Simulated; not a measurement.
# C2H6GeS: atomisation energy from a Python script

A script is to give an atomisation energy; the system is C2H6GeS. SMILES: S=C[CH2][GeH3].

Program: an electronic-structure code, driven from Python. Level of theory: PBE0/def2-TZVP. These are calculated values, not measurements.

### 1 The structure

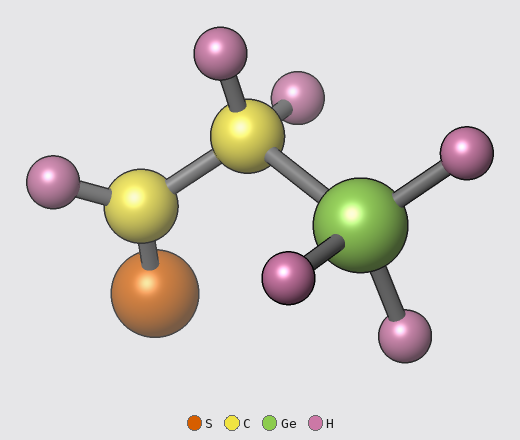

The starting structure, viewed from a chosen angle; sulfur orange, carbon yellow, germanium green, hydrogen pink.

c2h6ges.xyz, read by the script:

```xyz
10

S    -1.59040   -0.03580   -1.78640
C    -0.81160    0.85540   -0.98950
C     0.47470    0.37680   -0.46430
Ge    0.31480   -0.82890    1.05000
H    -1.07720    1.89510   -0.88730
H     1.09630   -0.11780   -1.24520
H     1.12020    1.24800   -0.08460
H    -0.50630   -2.07070    0.57020
H    -0.55850   -0.09750    2.20540
H     1.62110   -1.27590    1.63470
```

### 2 Script

Contents of c2h6ges.py:

```python
"""Energy to split C2H6GeS into its atoms."""

from collections import Counter

import dft as az

BASIS = "def2-TZVP"
XC = "PBE0"


def energy_of(molecule, charge=0, unpaired=0):
    calc = molecule.calculation().basis(gaussian=BASIS).functional(XC)
    if charge:
        calc = calc.charge(charge)
    if unpaired:
        calc = calc.spin("collinear", total=unpaired)
    return calc.run(threads=1).report["free_energy_ev"]

molecule = az.Crystal.molecule_from_extxyz("c2h6ges.xyz")

# unpaired electrons of the ground-state atoms
unpaired = {"S": 2, "C": 2, "Ge": 2, "H": 1}
counts = Counter(site.symbol for site in molecule.cartesian_sites)
atom_energy = {s: energy_of(az.Crystal.molecule().atom(s, (0, 0, 0)), 0, unpaired[s]) for s in counts}
whole = energy_of(molecule, 0, 0)
for s, e in atom_energy.items():
    print(f"{s:2s} x{counts[s]}  {e:14.5f} eV")
print(f"C2H6GeS: {whole:.5f} eV")
split = sum(counts[s] * e for s, e in atom_energy.items()) - whole
print(f"atomisation energy (no zero-point term): {split:.3f} eV, {split / sum(counts.values()):.3f} eV an atom")
```

### 3 The calls as engine input

The engine receives this input (first run):

```yaml
crystal:
  periodic: [false, false, false]
  atoms:
    - { symbol: S, position_ang: [0.0, 0.0, 0.0] }
basis:
  gaussian:
    orbitals: def2-TZVP
hamiltonian:
  xc: pbe0
magnetization:
  spin_polarized: true
  initial_magnetization: 2.0
```

### 4 The run

The run is started by

```sh
python c2h6ges.py
```

What it wrote:

```text
S  x1    -10829.41622 eV
C  x2     -1028.73662 eV
Ge x1    -56508.66571 eV
H  x6       -13.63389 eV
C2H6GeS: -69510.72067 eV
atomisation energy (no zero-point term): 33.362 eV, 3.336 eV an atom
```

It took 9.1 s on 1 thread of Arm Neoverse V1, shared host; peak memory 0.45 GiB.

### 5 What changed from run to run

The engine's inputs for some of the other runs:

Run 2, against run 1:

```diff
@@ -4 +4 @@
-    - { symbol: S, position_ang: [0.0, 0.0, 0.0] }
+    - { symbol: C, position_ang: [0.0, 0.0, 0.0] }
```

Run 3, against run 1:

```diff
@@ -4 +4 @@
-    - { symbol: S, position_ang: [0.0, 0.0, 0.0] }
+    - { symbol: Ge, position_ang: [0.0, 0.0, 0.0] }
```

Run 4, against run 1:

```diff
@@ -4 +4 @@
-    - { symbol: S, position_ang: [0.0, 0.0, 0.0] }
+    - { symbol: H, position_ang: [0.0, 0.0, 0.0] }
@@ -12 +12 @@
-  initial_magnetization: 2.0
+  initial_magnetization: 1.0
```

Lines on the test bed's own set-up are left out of the output.

### 6 What each run gave

The 5 runs, in the order started:

```tsv
run	system	unpaired or total moment	energy (eV)	<S²>	SCF cycles	CPU time (s)
1	S	2	-10829.4162	2.00	13	0.3
2	C	2	-1028.7366	2.00	11	0.14
3	Ge	2	-56508.6657	2.00	13	0.68
4	H	1	-13.6339	0.75	8	0.05
5	C2H6GeS	not set	-69510.7207	0.00	17	7.5
```

Totals carry meaning only in balanced differences at one level of theory.

### 7 Summary of results

```
                         quantity      value
atomisation energy, no zero point  33.362 eV
                    runs compared          5
```

Zero-point motion and spin-orbit terms of the atoms are left out, and both would lower it. 33.362 eV from the electronic energies, without the zero-point term. The geometry is a force-field or estimated start, not a minimum of this method, and the basis set is short of its limit. All parts are taken at fixed geometry, without zero-point energy.
